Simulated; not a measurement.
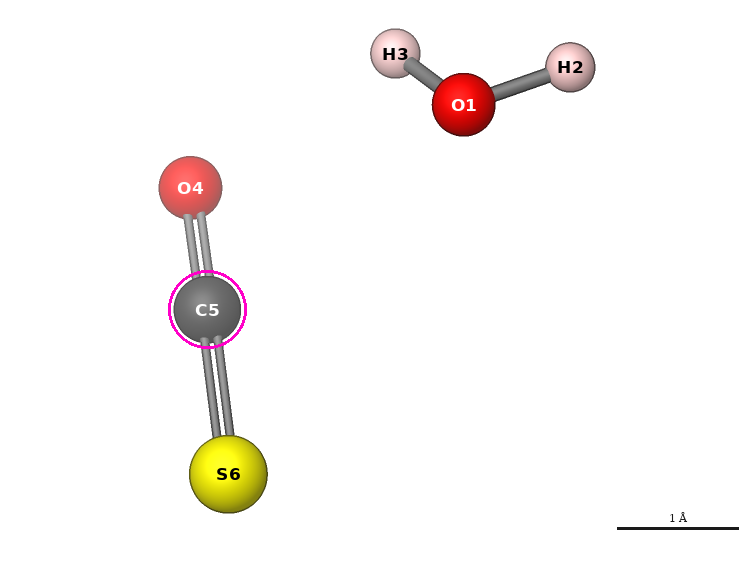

Figure made from data computed with an electronic-structure code.

Orthographic view. Distant atoms are faded towards the background colour. Geometry: a pair of rigid molecules at a changed separation.

> Name the neighbours of the circled atom.

The circled atom is C5; it is bonded to O4, S6.

> Which two atoms are farthest apart in space?

H2 and S6, 4.42 Å.

> Which atom is farthest from the viewer?

O4, 0.8 Å behind the mean position.

Run time: the PBE-D4/def2-TZVPPD run behind this (6 atoms in its input) took 1 s (wall time) on 4 threads of Arm Neoverse V2. The host was shared, and the program was a development build.
